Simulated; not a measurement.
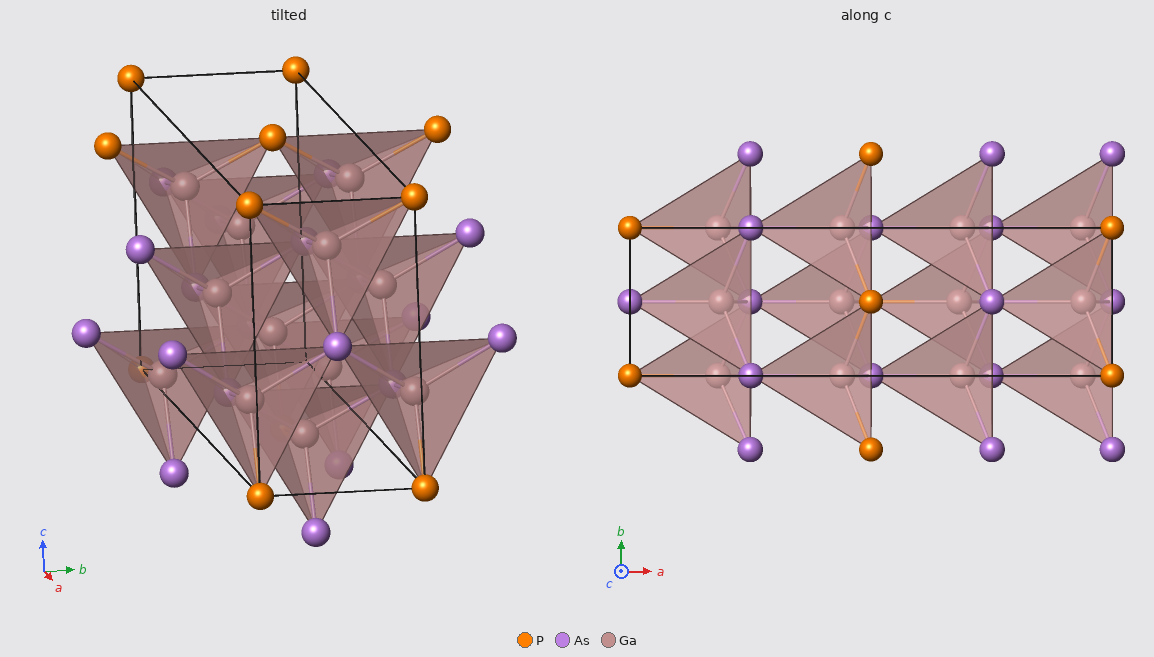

Shown here is a polyhedral view of the crystal, taken slightly off an axis and along the c axis. The conventional unit cell is outlined; an atom on or near a face, edge or corner is repeated at each equivalent position. Some neighbours outside the box are added.

Ga$_{4}$As$_{3}$P, space group Cm (No. 8), a = 13.159 Å, b = 3.970 Å, c = 6.871 Å, α = 90.00°, β = 100.06°, γ = 90.00°. The structure comes from a structure type filled with these elements by a generator (whether the compound takes this form wasn't checked). Earlier steps of the study may have refined or changed the cell and positions. It went into a calculation with the program.

This one geometry was computed with an electronic-structure code (DFT, plane waves, PAW) at five levels of theory: PBE, r2SCAN, PBE0, PBE with spin-orbit coupling and HSE06. It was relaxed beforehand with r2SCAN.

Which level gives the highest pressure at this volume, and what does that say about its equilibrium volume?

Highest: PBE (2.7 GPa) and PBE with spin-orbit coupling (2.7 GPa), which points to the largest equilibrium volume. Lowest, with the smallest volume: r2SCAN (0.0 GPa) and PBE0 (0.4 GPa). Levels within 0.5 GPa of each other can't be told apart.

How does the band gap change with the level of theory?

PBE with spin-orbit coupling: a gap of 0.66 eV, direct; PBE: a gap of 0.75 eV, direct; r2SCAN: a gap of 1.25 eV, direct; HSE06: a gap of 1.67 eV, direct; PBE0: a gap of 2.30 eV, direct.

Collect the results in a table.

| level | cutoff (eV) | k-mesh of the run's cell | gap (eV) | pressure (GPa) |
| --- | --- | --- | --- | --- |
| PBE | 420 | 6×6×4 | 0.75 | 2.7 |
| r2SCAN | 500 | 6×6×4 | 1.25 | 0.0 |
| PBE0 | 420 | 4×4×2 | 2.30 | 0.4 |
| PBE with spin-orbit coupling | 420 | 6×6×4 | 0.66 | 2.7 |
| HSE06 | 420 | 4×4×2 | 1.67 | 0.6 |

Gaps are taken on the k-mesh, the band path or extra points of each run.

Time and hardware: 5 timed runs behind this (inputs of 8 atoms) needed 22 s to 2.8 min of wall time each (median 2.1 min), on 4 threads of Arm Neoverse V2. Among them: PBE band structure, 22 s; r2SCAN single point, 28 s; PBE0 single point, 2.8 min; HSE06 single point, 2.8 min. Launch command: `dft run input.yaml --threads 4 --pin off --max-ram 6451MiB --backend cpu --events-out ev --progress --plain --runs-dir out`. Each time covers all that its run computed. The hosts were shared, and the program was a development build.
